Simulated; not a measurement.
System: Ga2PCl, space group R-3m, 4 atoms in the cell.

```yaml
crystal:
  lattice:
    - [2.02260, 3.50325, 0.00000]
    - [-2.02260, 3.50325, 0.00000]
    - [-2.02260, 1.16775, 6.61244]
  atoms:
    - { symbol: P, position: [0.50000, 0.00000, 0.50000] }
    - { symbol: Cl, position: [0.00000, 0.00000, 0.00000] }
    - { symbol: Ga, position: [0.24500, 0.51000, 0.73500] }
    - { symbol: Ga, position: [0.75500, 0.49000, 0.26500] }
```

Level of theory: DFT with r2SCAN, PAW plane waves, no spin polarisation, 10×10×10 k mesh, 500 eV cutoff.

Predict the main features of the band structure. The path is Γ–T–H2–H0–L–Γ–S0–S2–F–Γ.

A metal: bands cross the Fermi level along this path. The last band that the electron count would fill rises to 0.37 eV above the Fermi level between T and H2, leaving holes there, and the next band dips to 0.58 eV below it between T and H2, holding electrons: an overlap of 0.94 eV. At Γ the nearest levels lie 0.20 eV below and 2.22 eV above the Fermi level.

The structure was built from a prototype or by substitution, so it need not be a known phase. The atoms aren't at rest in this cell (largest force 1.8 eV/Å), so the relaxed material can differ. The cell is at −7 GPa in this functional.

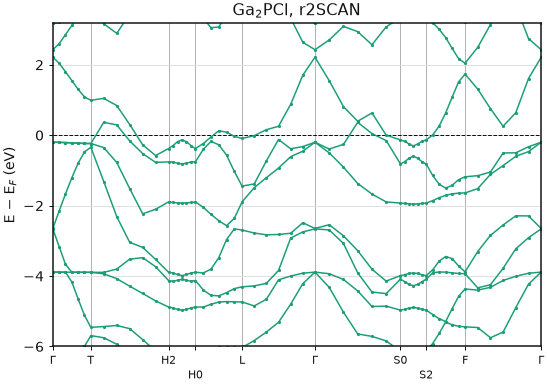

Band structure. Energies are counted from the Fermi level. The path runs straight from each named point to the next. The path has few k points, so lines between them are rough.

Time and hardware: the run behind this (4 atoms in its input) took 59 s of wall time on one thread (processor not recorded). The program was a development build.
